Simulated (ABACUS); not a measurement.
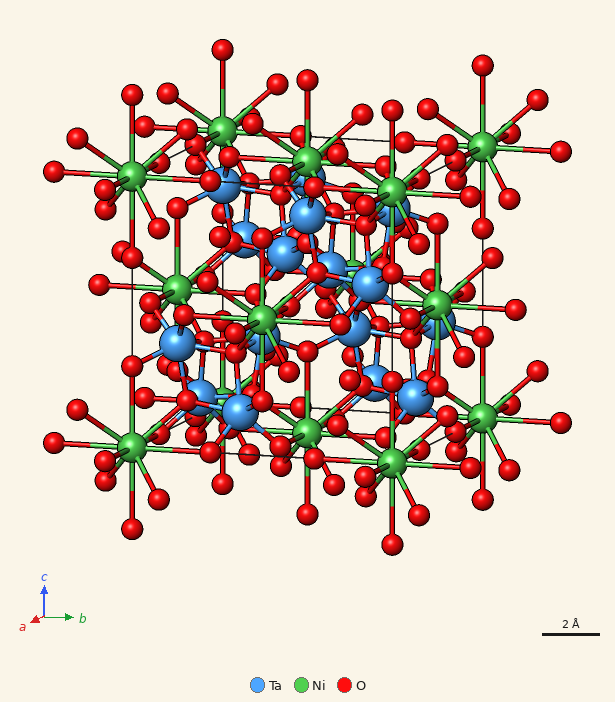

Fig. 1: The structure as given in the input (ball-and-stick view of the cell 4 times as large as that of the calculation, set on its symmetry axes, seen slightly off an axis; bonded neighbours outside the cell are drawn too). An atom can appear more than once, as a periodic image.

# Band-structure run of Ta₄NiO₁₁ (part 1 of 3)

Ta₄NiO₁₁ (16 atoms in the cell), computed with Kohn-Sham DFT of a periodic cell, PBEsol, PseudoDojo NC SR 0.4 PBEsol stringent, spin-polarised (ABACUS 3.10.1).

The structure was built on a prototype by a generator; it need not be a known phase. It belongs to a series of runs on one base structure; here: bands on the converged density.

## The program's output
```
ABACUS v3.10.1

               Atomic-orbital Based Ab-initio Computation at UStc

 ------------------------------------------------------------------------------------

 READING GENERAL INFORMATION
                           global_out_dir = OUT.Ta4NiO11/
                           global_in_card = INPUT
                               pseudo_dir = ./
                              orbital_dir =
                                    DSIZE = 8
                                    GSIZE = 1

 READING UNITCELL INFORMATION
                                    ntype = 3
                  lattice constant (Bohr) = 1.88973
              lattice constant (Angstrom) = 1

 READING ATOM TYPE 1
                               atom label = Ta
                      L=0, number of zeta = 1
                      L=1, number of zeta = 1
                      L=2, number of zeta = 1
             number of atom for this type = 4
               magnetization of element 1 = 0

 READING ATOM TYPE 2
                               atom label = Ni
                      L=0, number of zeta = 1
                      L=1, number of zeta = 1
                      L=2, number of zeta = 1
             number of atom for this type = 1
               magnetization of element 2 = 1

 READING ATOM TYPE 3
                               atom label = O
                      L=0, number of zeta = 1
                      L=1, number of zeta = 1
                      L=2, number of zeta = 1
             number of atom for this type = 11
               magnetization of element 3 = 0

                        TOTAL ATOM NUMBER = 16
DIRECT COORDINATES
    atom                   x                   y                   z     mag                  vx                  vy                  vz
taud_Ta1            0.8902000001        0.3699333333        0.3699333333  0.0000        0.0000000000        0.0000000000        0.0000000000
taud_Ta2            0.3699333333        0.3699333333        0.8902000001  0.0000        0.0000000000        0.0000000000        0.0000000000
taud_Ta3            0.3699333333        0.8902000001        0.3699333333  0.0000        0.0000000000        0.0000000000        0.0000000000
taud_Ta4            0.3699333333        0.3699333333        0.3699333333  0.0000        0.0000000000        0.0000000000        0.0000000000
taud_Ni1            0.0000000000        0.0000000000        0.0000000000  1.0000        0.0000000000        0.0000000000        0.0000000000
taud_O1            0.7500000000        0.7500000000        0.7500000000  0.0000        0.0000000000        0.0000000000        0.0000000000
taud_O2            0.5303800000        0.1565400000        0.1565400000  0.0000        0.0000000000        0.0000000000        0.0000000000
taud_O3            0.1565400000        0.1565400000        0.5303800000  0.0000        0.0000000000        0.0000000000        0.0000000000
taud_O4            0.1565400000        0.5303800000        0.1565400000  0.0000        0.0000000000        0.0000000000        0.0000000000
taud_O5            0.1565400000        0.1565400000        0.1565400000  0.0000        0.0000000000        0.0000000000        0.0000000000
taud_O6            0.3002300000        0.6997700000        0.6997700000  0.0000        0.0000000000        0.0000000000        0.0000000000
taud_O7            0.3002300000        0.6997700000        0.3002300000  0.0000        0.0000000000        0.0000000000        0.0000000000
taud_O8            0.6997700000        0.3002300000        0.3002300000  0.0000        0.0000000000        0.0000000000        0.0000000000
taud_O9            0.6997700000        0.3002300000        0.6997700000  0.0000        0.0000000000        0.0000000000        0.0000000000
taud_O10           0.3002300000        0.3002300000        0.6997700000  0.0000        0.0000000000        0.0000000000        0.0000000000
taud_O11           0.6997700000        0.6997700000        0.3002300000  0.0000        0.0000000000        0.0000000000        0.0000000000

                          Volume (Bohr^3) = 1556.15
                             Volume (A^3) = 230.597

 Lattice vectors: (Cartesian coordinate: in unit of a_0)
                   +0            +4.86715            +4.86715
             +4.86715                  +0            +4.86715
             +4.86715            +4.86715                  +0
 Reciprocal vectors: (Cartesian coordinate: in unit of 2 pi/a_0)
             -0.10273            +0.10273            +0.10273
             +0.10273            -0.10273            +0.10273
             +0.10273            +0.10273            -0.10273
 The esolver type has been set to : ksdft_pw

                PAO radial cut off (Bohr) = 7

 Read in pseudopotential file is Ta.upf
                     pseudopotential type = NC
          exchange-correlation functional = PBESOL
                 nonlocal core correction = 1
                        valence electrons = 27
                                     lmax = 3
                           number of zeta = 5
                     number of projectors = 8
                           L of projector = 0
                           L of projector = 0
                           L of projector = 1
                           L of projector = 1
                           L of projector = 2
                           L of projector = 2
                           L of projector = 3
                           L of projector = 3
                PAO radial cut off (Bohr) = 7

 Read in pseudopotential file is Ni.upf
                     pseudopotential type = NC
          exchange-correlation functional = PBESOL
                 nonlocal core correction = 1
                        valence electrons = 18
                                     lmax = 2
                           number of zeta = 4
                     number of projectors = 6
                           L of projector = 0
                           L of projector = 0
                           L of projector = 1
                           L of projector = 1
                           L of projector = 2
                           L of projector = 2
                PAO radial cut off (Bohr) = 7

 Read in pseudopotential file is O.upf
                     pseudopotential type = NC
          exchange-correlation functional = PBESOL
                 nonlocal core correction = 1
                        valence electrons = 6
                                     lmax = 2
                           number of zeta = 2
                     number of projectors = 5
                           L of projector = 0
                           L of projector = 0
                           L of projector = 1
                           L of projector = 1
                           L of projector = 2
     initial pseudo atomic orbital number = 122
 The readin total magnetization is 1

 SETUP THE ELECTRONS NUMBER
            electron number of element Ta = 27
      total electron number of element Ta = 108
            electron number of element Ni = 18
      total electron number of element Ni = 18
             electron number of element O = 6
       total electron number of element O = 66
            AUTOSET number of electrons:  = 192
                           occupied bands = 96
                                   NBANDS = 123
                                   NLOCAL = 144

%%%%%%%%%%%%%%%%%%%%%%%%%%%%%%%%%%%%%%%%%%%%%%%%%%%%%%%%%%%%%%%%%%%%%%%%%%%%%%%%%%%%%%%%%%%%%%%%%%%%%%%%%%
 Warning: the number of valence electrons in pseudopotential > 5 for Ta: [Xe] 4f14 5d3 6s2
 Warning: the number of valence electrons in pseudopotential > 10 for Ni: [Ar] 3d8 4s2
 Pseudopotentials with additional electrons can yield (more) accurate outcomes, but may be less efficient.
 If you're confident that your chosen pseudopotential is appropriate, you can safely ignore this warning.
%%%%%%%%%%%%%%%%%%%%%%%%%%%%%%%%%%%%%%%%%%%%%%%%%%%%%%%%%%%%%%%%%%%%%%%%%%%%%%%%%%%%%%%%%%%%%%%%%%%%%%%%%%

 SETUP THE PLANE WAVE BASIS
 energy cutoff for charge/potential (unit:Ry) = 528
            fft grid for charge/potential = [ 96, 96, 96 ]
                        fft grid division = [ 1, 1, 1 ]
        big fft grid for charge/potential = [ 96, 96, 96 ]
                                     nbxx = 884736
                                     nrxx = 884736

 SETUP PLANE WAVES FOR CHARGE/POTENTIAL
                    number of plane waves = 319235
                         number of sticks = 6157

 PARALLEL PW FOR CHARGE/POTENTIAL
     PROC   COLUMNS(POT)             PW
        1           6157         319235
 --------------- sum -------------------
        1           6157         319235
                            number of |g| = 1512
                                  max |g| = 47.7434
                                  min |g| = 0

----------- Double Check Mixing Parameters Begin ------------
mixing_type: broyden
mixing_beta: 0.4
mixing_gg0: 1
mixing_gg0_min: 0.1
mixing_beta_mag: 1.6
mixing_gg0_mag: 0
mixing_ndim: 8
----------- Double Check Mixing Parameters End ------------

 SETUP K-POINTS
                                    nspin = 2
                                   nkstot = 62
K-POINTS DIRECT COORDINATES
 KPOINTS    DIRECT_X    DIRECT_Y    DIRECT_Z  WEIGHT
       1  0.00000000  0.00000000  0.00000000  1.0000
       2  0.08333333  0.00000000  0.08333333  1.0000
       3  0.16666667  0.00000000  0.16666667  1.0000
       4  0.25000000  0.00000000  0.25000000  1.0000
       5  0.33333333  0.00000000  0.33333333  1.0000
       6  0.41666667  0.00000000  0.41666667  1.0000
       7  0.50000000  0.00000000  0.50000000  1.0000
       8  0.50000000  0.04166667  0.54166667  1.0000
       9  0.50000000  0.08333333  0.58333333  1.0000
      10  0.50000000  0.12500000  0.62500000  1.0000
      11  0.50000000  0.16666667  0.66666667  1.0000
      12  0.50000000  0.20833333  0.70833333  1.0000
      13  0.50000000  0.25000000  0.75000000  1.0000
      14  0.47916667  0.27083333  0.75000000  1.0000
      15  0.45833333  0.29166667  0.75000000  1.0000
      16  0.43750000  0.31250000  0.75000000  1.0000
      17  0.41666667  0.33333333  0.75000000  1.0000
      18  0.39583333  0.35416667  0.75000000  1.0000
      19  0.37500000  0.37500000  0.75000000  1.0000
      20  0.31250000  0.31250000  0.62500000  1.0000
      21  0.25000000  0.25000000  0.50000000  1.0000
      22  0.18750000  0.18750000  0.37500000  1.0000
      23  0.12500000  0.12500000  0.25000000  1.0000
      24  0.06250000  0.06250000  0.12500000  1.0000
      25  0.00000000  0.00000000  0.00000000  1.0000
      26  0.08333333  0.08333333  0.08333333  1.0000
      27  0.16666667  0.16666667  0.16666667  1.0000
      28  0.25000000  0.25000000  0.25000000  1.0000
      29  0.33333333  0.33333333  0.33333333  1.0000
      30  0.41666667  0.41666667  0.41666667  1.0000
[... 32 further k points ...]

           k-point number in this process = 8
       minimum distributed K point number = 7
                             nks(nspin=2) = 16
                          nkstot(nspin=2) = 124

[... K-POINTS CARTESIAN COORDINATES: 16 rows ...]

[... K-POINTS DIRECT COORDINATES: 16 rows ...]

 SETUP PLANE WAVES FOR WAVE FUNCTIONS
     energy cutoff for wavefunc (unit:Ry) = 132
              fft grid for wave functions = [ 96, 96, 96 ]
                    number of plane waves = 43599
                         number of sticks = 1639

 PARALLEL PW FOR WAVE FUNCTIONS
     PROC   COLUMNS(POT)             PW
        1           1639          43599
 --------------- sum -------------------
        1           1639          43599

 SETUP NONLOCAL PSEUDOPOTENTIALS IN PLANE WAVE BASIS
 Ta non-local projectors:
 projector 1 L=0
 projector 2 L=0
 projector 3 L=1
 projector 4 L=1
 projector 5 L=2
 projector 6 L=2
 projector 7 L=3
 projector 8 L=3
 Ni non-local projectors:
 projector 1 L=0
 projector 2 L=0
 projector 3 L=1
 projector 4 L=1
 projector 5 L=2
 projector 6 L=2
 O non-local projectors:
 projector 1 L=0
 projector 2 L=0
 projector 3 L=1
 projector 4 L=1
 projector 5 L=2
      TOTAL NUMBER OF NONLOCAL PROJECTORS = 289

 Init Non-Local PseudoPotential table :
 Init Non-Local-Pseudopotential done.

                                     npwx = 39914

 Make real space PAO into reciprocal space.
       max mesh points in Pseudopotential = 701
     dq(describe PAO in reciprocal space) = 0.01
                                    max q = 1383

 number of pseudo atomic orbitals for Ta is 5
WARNING: norm of atomic wavefunction # 4 of atomic type Ta is 0.998532, renormalized
WARNING: norm of atomic wavefunction # 5 of atomic type Ta is 0.995327, renormalized

 number of pseudo atomic orbitals for Ni is 4
WARNING: norm of atomic wavefunction # 3 of atomic type Ni is 0.999993, renormalized
WARNING: norm of atomic wavefunction # 4 of atomic type Ni is 0.997817, renormalized

 number of pseudo atomic orbitals for O is 2
WARNING: norm of atomic wavefunction # 2 of atomic type O is 0.999978, renormalized

 -------------------------------------------
 NONSELF-CONSISTENT
 -------------------------------------------

                                 init_chg = file
 try to read charge from file
 Read in the charge density: OUT.Ta4NiO11//Ta4NiO11-CHARGE-DENSITY.restart

 PW ALGORITHM --------------- ION=   1  ELEC=   1--------------------------------

 k(1/124) Iter steps (avg)=14 threshold=1e-07
 k(2/124) Iter steps (avg)=13 threshold=1e-07
 k(3/124) Iter steps (avg)=13 threshold=1e-07
 k(4/124) Iter steps (avg)=10 threshold=1e-07
 k(5/124) Iter steps (avg)=10 threshold=1e-07

 k(6/124) Iter steps (avg)=9 threshold=1e-07

 k(7/124) Iter steps (avg)=9 threshold=1e-07
 k(8/124) Iter steps (avg)=9 threshold=1e-07
 k(9/124) Iter steps (avg)=13 threshold=1e-07
 k(10/124) Iter steps (avg)=14 threshold=1e-07
 k(11/124) Iter steps (avg)=12 threshold=1e-07
 k(12/124) Iter steps (avg)=10 threshold=1e-07
 k(13/124) Iter steps (avg)=9 threshold=1e-07
 k(14/124) Iter steps (avg)=9 threshold=1e-07
 k(15/124) Iter steps (avg)=9 threshold=1e-07
 k(16/124) Iter steps (avg)=9 threshold=1e-07
[... levels at 16 k points of this process ...]

          total magnetism (Bohr mag/cell) = 2.14838
       absolute magnetism (Bohr mag/cell) = 2.53285
                        nelec for spin up = 97.0742
                      nelec for spin down = 94.9258

 Density error is 0.00000000000
                          Error Threshold = 1.00000000000e-07
----------------------------------------------------------
     Energy           Rydberg                 eV
----------------------------------------------------------
 E_KohnSham     -3294.8216772912     -44828.3487050771
 E_KS(sigma->0) -3294.8162223809     -44828.2744872154
 E_Harris       -3294.8216772912     -44828.3487050771
 E_band         -152.5205228240      -2075.1481723457
 E_one_elec     -2695.6536467803     -36676.2494306918
 E_Hartree      1488.9663848945      20258.4269650258
 E_xc           -550.6321657105      -7491.7349557424
 E_Ewald        -1537.4913398743     -20918.6428479453
 E_entropy(-TS) -0.0109098205        -0.1484357235
 E_descf        0.0000000000         0.0000000000
 E_exx          0.0000000000         0.0000000000
 E_Fermi        0.7467305884         10.1597908730
----------------------------------------------------------

 charge density convergence is achieved
 final etot is -44828.348705 eV
 EFERMI = 10.159790873 eV
```

The ABACUS run behind this: 16 atoms in its input, one SCF iteration, on 8 MPI ranks of Intel Xeon 6975P-C (Granite Rapids). The command was `OMP_NUM_THREADS=1 mpirun -np 8 abacus > log`.
